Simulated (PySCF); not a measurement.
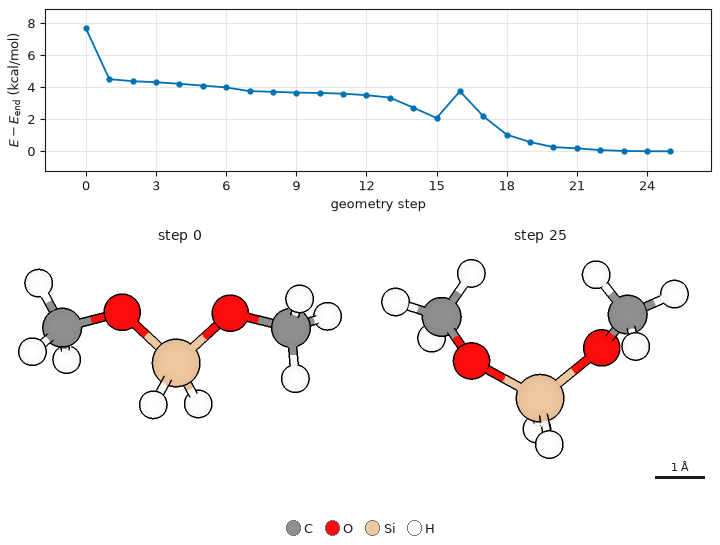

First and last geometry of a relaxation of C₂H₈O₂Si, with the history of the run. A ball-and-stick model, seen at a tilt.

The start comes from GFN2-xTB.

All numbers below come from PySCF 2.14.0, density-fitted response routines, PBE0-D3(BJ)/def2-SVP geometry optimisation, gas phase. 

Q: What do the curves and the structures tell?

A: It converged. Over 25 geometry steps the energy falls by 7.68 kcal/mol. The largest moves after the best rigid fit, 1.60 Å, are those of H atoms. By element the largest moves are H 1.60 Å, O 1.23 Å, Si 0.76 Å, C 0.58 Å. Among the contacts that change: O–Si 1.610 → 1.658 Å, H–Si 1.468 → 1.488 Å, C–H 1.091 → 1.106 Å, C–O 1.390 → 1.401 Å. Bond angles that change, for instance: O–Si–O 99.1° → 112.5°, O–Si–H 112.9° → 104.7°, O–Si–H 112.4° → 104.8°. Among other motions, groups turn about O–Si by about 115°, O–Si by about 115°, C–O by about 110°. The run took 2.7 min on 1 thread of Intel(R) Xeon(R) Platinum 8259CL CPU @ 2.50GHz, with other jobs on the host.

| step | E − E(0), kcal/mol |
| --- | --- |
| 0 | 0.00 |
| 1 | -3.17 |
| 2 | -3.30 |
| 3 | -3.37 |
| 4 | -3.46 |
| 5 | -3.57 |
| 6 | -3.69 |
| 7 | -3.92 |
| 8 | -3.96 |
| 9 | -4.01 |
| 10 | -4.04 |
| 11 | -4.08 |
| 12 | -4.17 |
| 13 | -4.32 |
| 14 | -4.95 |
| 15 | -5.60 |
| 16 | -3.93 |
| 17 | -5.49 |
| 18 | -6.64 |
| 19 | -7.11 |
| 20 | -7.42 |
| 21 | -7.50 |
| 22 | -7.61 |
| 23 | -7.66 |
| 24 | -7.68 |
| 25 | -7.68 |
